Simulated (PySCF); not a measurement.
System: C₆H₉OSi (SMILES C#C[C]([SiH3])[C@H](C)C=O) (doublet).

Input

```
{"job": {"kind": "epr", "basis": "pcH-1"}, "charge": 0, "multiplicity": 2}
C      1.198461     2.405927     0.439107
C      0.872826     1.279012     0.125914
C      0.540952     0.005408    -0.257073
Si     1.866942    -1.242709    -0.722470
C     -0.877703    -0.443849    -0.149451
C     -1.930345     0.620972    -0.414502
C     -0.749903    -0.818341     1.310307
O     -0.450650    -1.910328     1.722118
H      1.486262     3.376543     0.712730
H      1.398077    -1.909277    -1.942242
H      3.096012    -0.489857    -0.967453
H      2.050303    -2.220924     0.347134
H     -1.047487    -1.339963    -0.749925
H     -2.924900     0.227606    -0.215030
H     -1.882884     0.938096    -1.454191
H     -1.761880     1.490249     0.217426
H     -0.891080     0.043465     1.987691
```

Command:

```sh
OMP_NUM_THREADS=1 python probes_run.py task.json out
```

Geometry: GFN2-xTB.

Method: PySCF 2.14.0, density-fitted response routines, UKS B3LYP, pcH-1 on C H O Si, non-relativistic, mean-field spin-orbit, GIAO.

What will maps of the electron density, electron localisation function and spin density show?

Answer. C–C (1.21 Å): ρ is about 2.7 e/Å³ halfway; the ELF peaks at about 0.85 between the atoms; a short, multiple covalent bond.
C–Si (1.88 Å): ρ at the midpoint is about 0.92 e/Å³; the ELF peaks at about 0.95 between the atoms, as expected for a shared electron pair.
C–H (1.05 Å): ρ at the midpoint is about 2.2 e/Å³; the ELF climbs to about 1 towards the hydrogen, as it does in any bond to H (an ordinary covalent bond to hydrogen).
C–C (1.37 Å): ρ at the midpoint is about 2.1 e/Å³; the ELF peaks at about 0.95 between the atoms, as expected for localised, covalent bonding.
The unpaired spin (1 electron) lies mostly on C3 (about 0.4), C1 (about 0.3) and O8 (about 0.1), in electrons by Hirshfeld's partition.

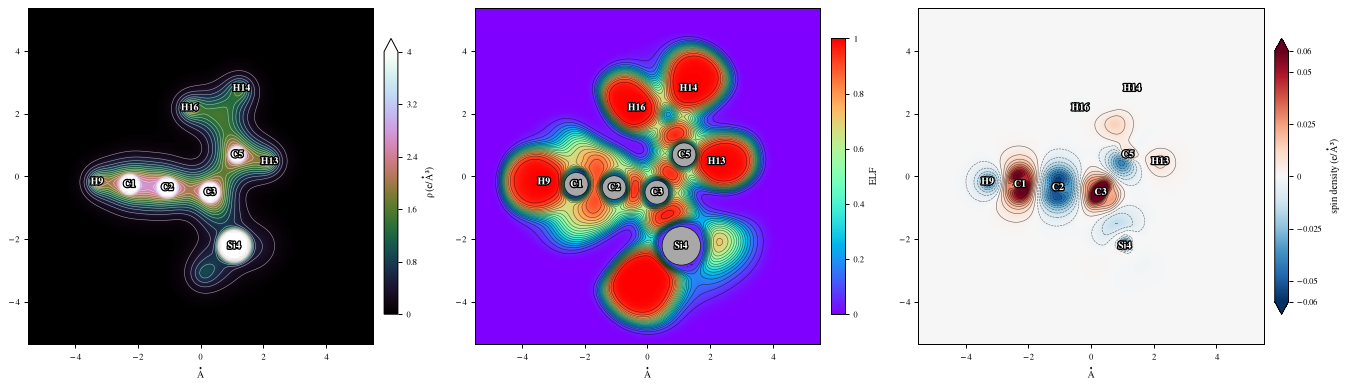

Computed electron density, electron localisation function and spin density on the plane of atoms C2, C3 and Si4, in this order. Grey discs cover the atomic cores in the ELF map. 

Timing: the PySCF run behind this (17 atoms in its input) took 1.9 min of wall time on one thread of Arm Neoverse V1, with a peak memory of 1.1 GiB. The host was shared with other jobs, which can slow a run.
